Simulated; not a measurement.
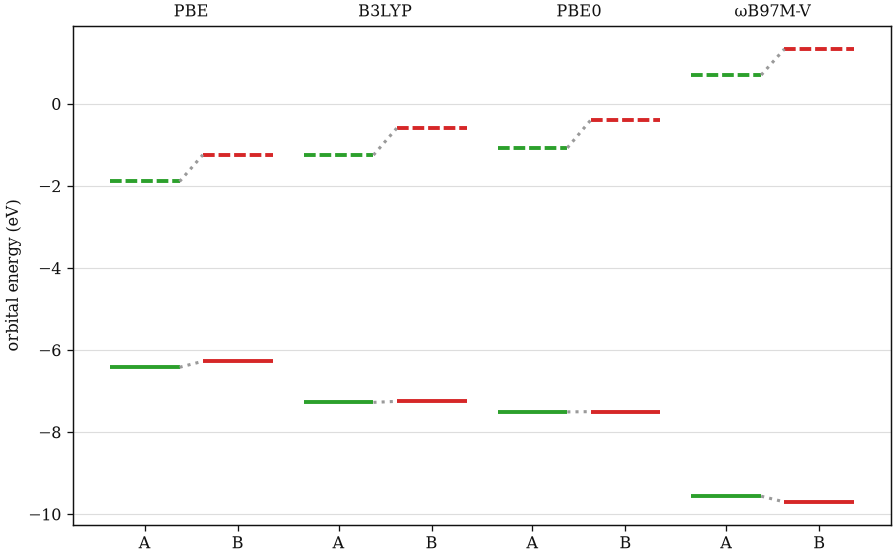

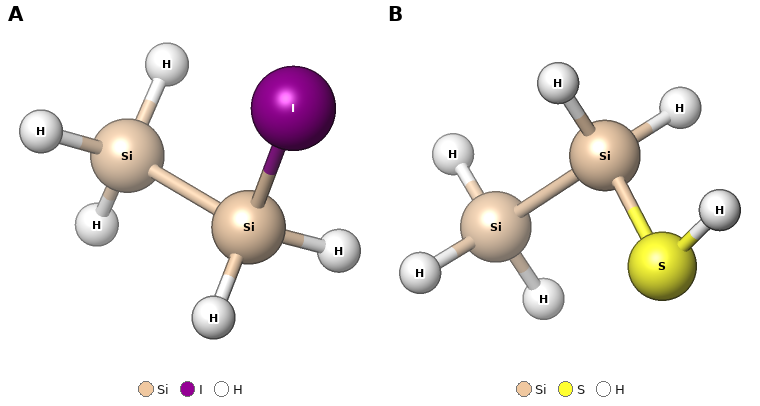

One change: A, Si₂H₅I (SMILES [SiH3][SiH2]I), becomes B, Si₂H₆S (SMILES [SiH3][SiH2]S). I on Si is replaced by SH. HOMO (solid) and LUMO (dashed) computed in def2-TZVPP at PBE0-D4/def2-TZVP geometries, both minima by their frequencies, gas phase. Empty levels above zero depend strongly on the basis.

**What does the change do to HOMO and LUMO?**

PBE: the HOMO rises by 0.15 eV, the LUMO rises by 0.65 eV, and the separation goes from 4.53 to 5.03 eV. B3LYP: the HOMO rises by 0.03 eV, the LUMO rises by 0.66 eV, and the separation goes from 6.03 to 6.66 eV. PBE0: the HOMO hardly moves, the LUMO rises by 0.67 eV, and the separation goes from 6.43 to 7.10 eV. ωB97M-V: the HOMO falls by 0.14 eV, the LUMO rises by 0.63 eV, and the separation goes from 10.26 to 11.04 eV.

**Do the functionals agree on the effect?**

Not on every direction; the HOMO shift lies between −0.14 and 0.15 eV and the LUMO shift between 0.63 and 0.67 eV, while the separations themselves differ by up to 6.0 eV between functionals.

Caveats: core potentials past krypton; spin-orbit coupling is left out, and with I it can shift these values.
